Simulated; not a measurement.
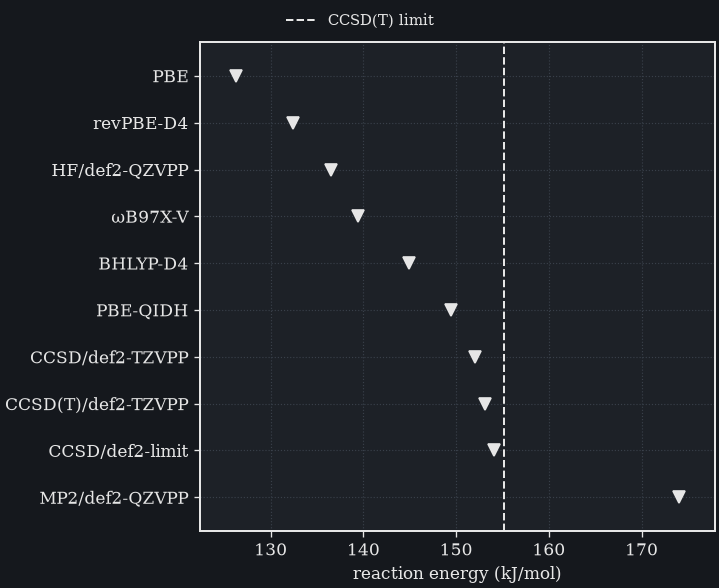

Electronic reaction energy of AlH₂O₂F ([OH][Al]([OH])[F]) + C₂H₆SZn (CS[CH2][ZnH]) → ZnAlH₂OF ([OH][Al]([F])[ZnH]) + C₂H₆OS (CSCO) (SMILES in brackets) at several levels (functionals in def2-TZVPP unless a basis is named), isolated molecules at PBE0-D4 triple-zeta geometries, minima by their frequencies, no zero-point or thermal terms. The line is frozen-core CCSD(T) at the basis limit (MP2 extrapolated from triple and quadruple zeta, plus CCSD(T) less MP2 in a smaller set). Choice of cores on heavy atoms: Zn/Cu 3s3p. PBE-QIDH holds a correlation term that converges slowly with the basis, so part of the distance to the limit is basis error. No dispersion term is added to PBE and PBE-QIDH. The distance of CCSD/def2-TZVPP, CCSD(T)/def2-TZVPP and MP2/def2-QZVPP to the limit includes basis error.

What do zero-point energy and temperature add?

Answer. Zero-point change 7.2 kJ/mol; at 298.15 K and 1 bar the CCSD(T) limit plus thermal terms gives an enthalpy of reaction of 162.1 and a free energy of 160.4 kJ/mol (harmonic PBE0-D4 modes, ideal gas).

Give the values.

Answer.
```csv
level,kJ/mol,less CCSD(T) limit
PBE,126.2,−28.9
revPBE-D4,132.4,−22.8
HF/def2-QZVPP,136.5,−18.7
ωB97X-V,139.4,−15.8
BHLYP-D4,144.9,−10.3
PBE-QIDH,149.5,−5.7
CCSD/def2-TZVPP,152.0,−3.1
CCSD(T)/def2-TZVPP,153.1,−2.1
CCSD/def2-limit,154.1,−1.0
MP2/def2-QZVPP,174.1,18.9
CCSD(T) limit,155.1,0.0
```

Caveats: no scalar relativity up to krypton; one conformer of each flexible molecule.
